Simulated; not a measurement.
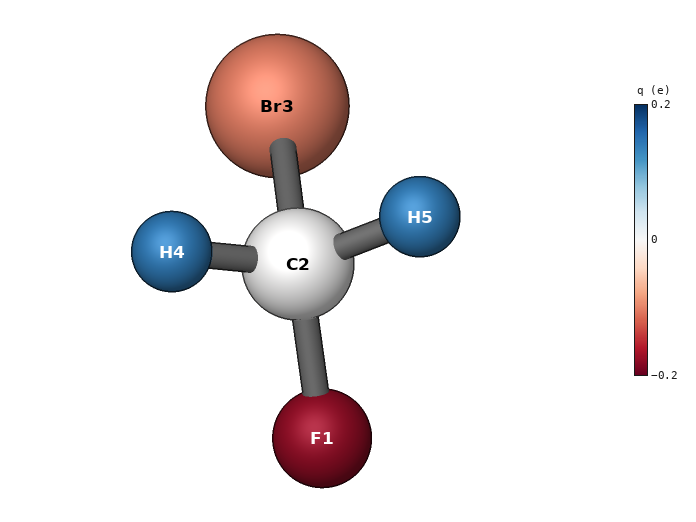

Atoms are coloured by their Mulliken charges. Geometry: relaxed with PBE0-D4/def2-TZVP with one coordinate held away from its value at the minimum. Method: RKS PBE0-D4/def2-TZVP.

> Which atom carries the highest charge (most positive or least negative)?

H4, H5 (0.14 e).

> And the lowest?

F1 (−0.18 e).

Give the Mulliken charges atom by atom.

```
atom  value (e)
  F1      −0.18
  C2       0.00
 Br3      −0.10
  H4       0.14
  H5       0.14
```

Mulliken values depend strongly on the basis set and can even reverse the polarity of a bond.

The run behind this (5 atoms in its input) took 7.5 s of wall time on 2 threads (processor not recorded). The program was a development build.
